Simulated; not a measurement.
# Bands of F-CC-F chair 4 layers along high-symmetry lines

F-CC-F chair 4 layers; a = 2.598 Å in the plane. These bands were taken from a PBE calculation by the program (a plane-wave cutoff of 420 eV and 24 × 24 × 1 k-points). Zero is the top of the valence band.

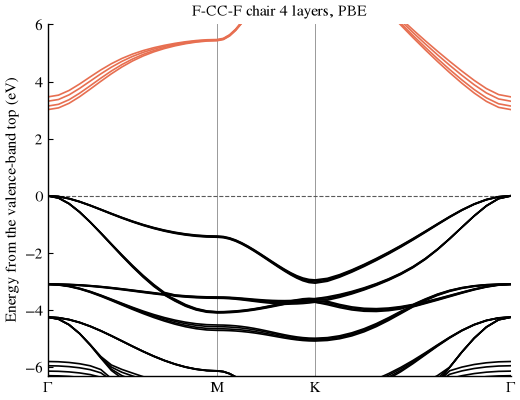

**Where on the path does the valence band peak?** At Γ.

**Where is the bottom of the conduction band?** At Γ.

**Is the gap on this path direct, and how large is it?** Direct, 3.02 eV.

PBE as a rule gives too small a gap, so the measured one is probably larger.

Measured cost: 34 s on 4 threads of Intel Xeon Platinum 8375C at 2.90GHz (Ice Lake), shared host (SCF, bands and DOS, PBE-D3(BJ), CF, 16 atoms, k-mesh 24×24×1, cutoff 420 eV).
